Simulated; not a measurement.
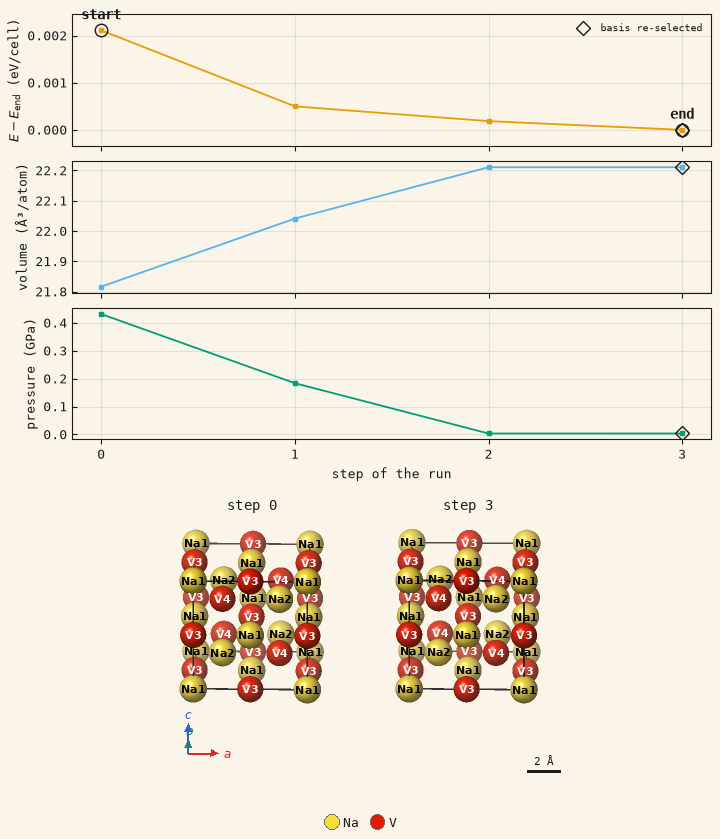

First and last geometry of a relaxation of crystalline NaV (built on the NaTl (B32)_227 type), with the history of the run. The picture is a spheres-only view of the conventional cell (4 times the calculation's cell), seen from a free direction. Lengths and directions refer to the drawn axes.

Case: NaTl (B32) type (Fd-3m, No. 227).

The calculation used DFT PBE, scalar-relativistic, plane waves, PAW.

The input:
```yaml
crystal:
  lattice:
    - [0.0, 3.5204982946, 3.5204982946]
    - [3.5204982946, 0.0, 3.5204982946]
    - [3.5204982946, 3.5204982946, 0.0]
  atoms:
    - { symbol: Na, position: [0.0, 0.0, 0.0] }
    - { symbol: Na, position: [0.25, 0.25, 0.25] }
    - { symbol: V, position: [0.5, 0.5, 0.5], spin: 3.03 }
    - { symbol: V, position: [0.75, 0.75, 0.75], spin: 3.03 }
basis:
  ecutwfc: 420
kpoints:
  mp_grid: { grid: [12, 12, 12] }
hamiltonian:
  xc: pbe
scf:
  occupations: { method: gaussian, width: 0.1 }
output:
  forces: true
  stress: true
  eigenvalues: true
  populations: true
magnetization:
  spin_polarized: true
relax:
  adjacent_minimum: "off"
  f_tol: 0.01
  max_steps: 80
  cell: { stress_tol: 0.05 }
```

Launched with:
```bash
dft run input.yaml --threads 1 --pin off --max-ram 2560MiB --backend cpu --events-out ev --progress --plain --runs-dir out
```

Question: Did the run converge, and what did it change?

Answer: It converged. The energy falls by 2.1 meV per cell of the calculation in 2 accepted moves (3 points after the start). All forces vanish by symmetry, so only the cell relaxes. Pressure: 0.43 GPa at the start and 0.00 GPa at the end. At 1 point the geometry stayed and the basis and grid were re-selected for the new cell (energy shift of 0.2 meV per cell of the calculation at most each time). The atoms keep their places relative to the cell (all moves are under 0.005 Å). The drawn cell changes as follows: a = b = c 7.041 → 7.083 Å (+0.6 %); the volume changes by +1.8 %. Among the contacts that change: Na1–V4 3.049 → 3.067 Å, Na1–Na2 3.049 → 3.067 Å, V3–V4 3.049 → 3.067 Å. The space group stays Fd-3m (No. 227). The run may lie on a higher electronic state than the lowest, so the end point isn't shown to be the ground-state structure.

The PBE cell relaxation behind this (4 atoms in its input) took 1.8 min of wall time on one thread of Arm Neoverse V1, with a peak memory of 0.57 GiB. The host was shared, so the time is rough. The program was a development build.
